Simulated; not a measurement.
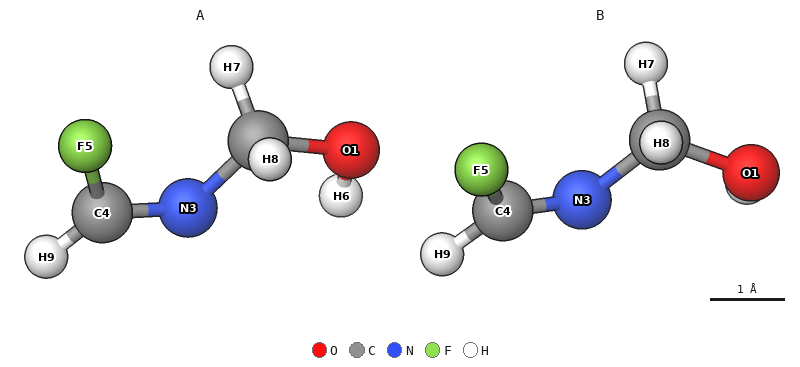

Two geometries of C$_{2}$H$_{4}$FNO, drawn at one scale. One is the start of a relaxation, the other its converged end. The picture is a ball-and-stick view, seen from a free direction.

Level of theory: RKS BHLYP-D4/6-31G*. (no spin polarisation; force threshold 0.02 eV/Å; at most 50 steps)

Question: Which one is relaxed?

Answer: Structure B is the relaxed one. The run was meant to prepare an end point of a later path (hydrogen shift) calculation, from a guessed geometry; whether the relaxed structure still is that end point isn't judged here. The energy falls by 0.427 eV in 17 accepted moves (19 points after the start). Largest force component: 5 eV/Å at the start, 0.0035 eV/Å at the end. The line search rejected the trial steps at points 3, 10 of the run, counted from 0. The atom that moves furthest after the best rigid fit is the F atom (0.36 Å). Largest moves by element: F 0.36 Å, O 0.34 Å, H 0.31 Å, N 0.14 Å, C 0.05 Å. Among the contacts that change: C–F 1.410 → 1.338 Å, C–H 1.019 → 1.078 Å, C–N 1.276 → 1.236 Å, C–O 1.410 → 1.389 Å. Among the angles between lasting bonds that change: N–C–F 115.3° → 124.3°, F–C–H 119.1° → 111.3°, N–C–H 109.5° → 112.6°. Among other motions, groups turn about C–O by about 45°, C–N by about 25°.

Cost: the BHLYP-D4/6-31G* relaxation behind this (9 atoms in its input) took 53 s of wall time on 2 threads of Intel Xeon Platinum 8488C (Sapphire Rapids), with a peak memory of 0.19 GiB. The command was `dft run input.yaml --threads 2 --pin off --max-ram 3072MiB --backend cpu --events-out ev --progress --plain --runs-dir out`. The host was shared with other jobs. The program was a development build.
